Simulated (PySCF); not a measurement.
**C2H9BrOSi2 (SMILES [SiH3]OC[C@H]([SiH3])Br): density, localisation and related maps**

Input file:

```
{"job": {"kind": "uv", "xc": "PBE0", "basis": "def2-SVPD", "nstates": 8, "ntriplets": 3}, "charge": 0, "multiplicity": 1}
Si     2.884128     0.129519     0.485767
O      1.294996     0.359617     0.717947
C      0.217603    -0.290126     0.127734
C     -1.060705     0.473405     0.378631
Si    -2.639982    -0.387387    -0.264667
Br    -0.968713     2.203126    -0.546147
H      3.389084     1.180038     1.350137
H      3.230420     0.280952    -0.929936
H      3.265811    -1.224536     0.903618
H      0.383934    -0.410442    -0.950662
H      0.113042    -1.296410     0.561389
H     -1.118949     0.730429     1.436574
H     -3.758917     0.482808     0.081178
H     -2.500244    -0.532595    -1.711160
H     -2.735923    -1.690408     0.395238
```

Launched as:

```sh
OMP_NUM_THREADS=1 python probes_run.py task.json out
```

Geometry: GFN2-xTB.

Computed with PySCF, PBE0/def2-SVPD, SCF density, gas phase.

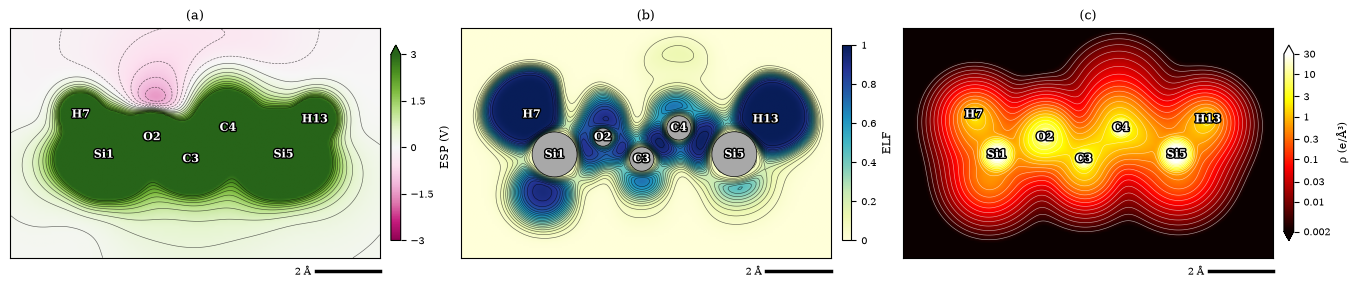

Figure 1. (a) molecular electrostatic potential; (b) electron localisation function; (c) total electron density on the plane of atoms C3, C4 and Si5. Grey discs cover the atomic cores in the ELF map.

Question: Read the bonding off the picture.

Answer: The section cuts through Si, O, C and H sites.
C–O (1.39 Å): the density is about 2.1 e/Å³ at the midpoint, with its minimum of 1.8 e/Å³ about 0.5 Å from C; the ELF peaks at about 0.90 between the atoms (a polar covalent bond).
C–C (1.51 Å): the density is about 1.7 e/Å³ at the midpoint; the ELF peaks at about 0.95 between the atoms (a shared electron pair).
Si–O (1.62 Å): the density is about 1.1 e/Å³ at the midpoint; the ELF peaks at about 0.90 between the atoms (a polar covalent bond).
C–Si (1.91 Å): ρ at the midpoint is about 0.92 e/Å³; the ELF peaks at about 1 between the atoms; localised, covalent bonding.
Si–H (1.45 Å): ρ at the midpoint is about 0.82 e/Å³; the ELF climbs to about 1 towards the hydrogen, as it does in any bond to H.
The ELF also peaks beside O2, away from the bonds: lone-pair regions.
In this plane, outside the dense part of the molecule, the potential is most negative (−1.5 V) near O2.

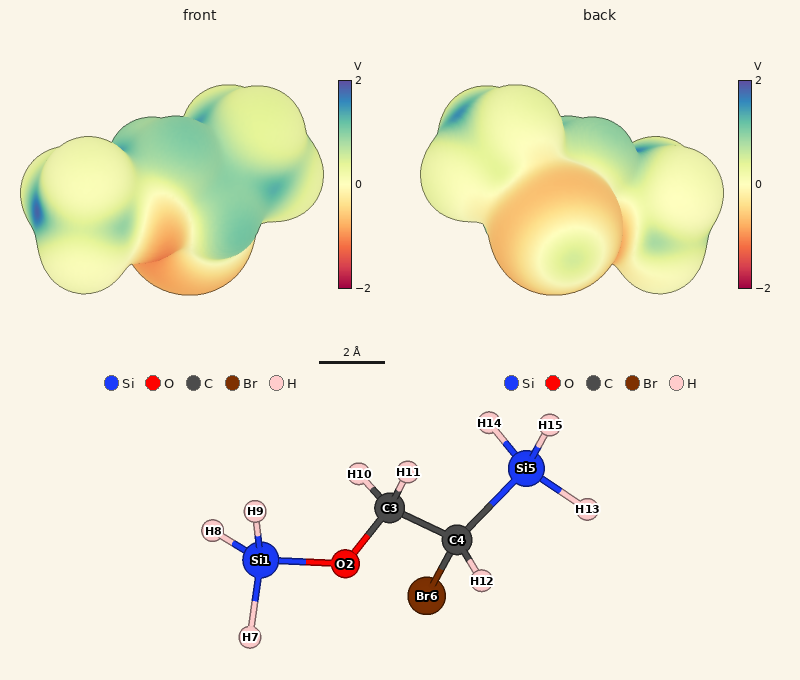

Figure 2. The electrostatic potential painted on the density surface at 0.002 e/bohr³, seen from the front and from behind; red is negative and blue positive. The bare structure is drawn below in the same view.

Question: Describe the electrostatic potential map.

Answer: The most negative region (about −1.2 V, or −28 kcal/mol for a unit charge) lies over O2 and Br6, the most positive (about +1.6 V, or +37 kcal/mol for a unit charge) over Si1. Br6 shows a σ-hole: about +0.5 V, or +12 kcal/mol for a unit charge at the tip opposite its bond, against about −0.7 V, or −16 kcal/mol for a unit charge on its flanks.

Cost: the TDDFT PBE0/def2-SVPD run behind this (15 atoms in its input) took 66 s of wall time on one thread of Arm Neoverse V1, with a peak memory of 0.91 GiB. The host was shared, so the time is rough.
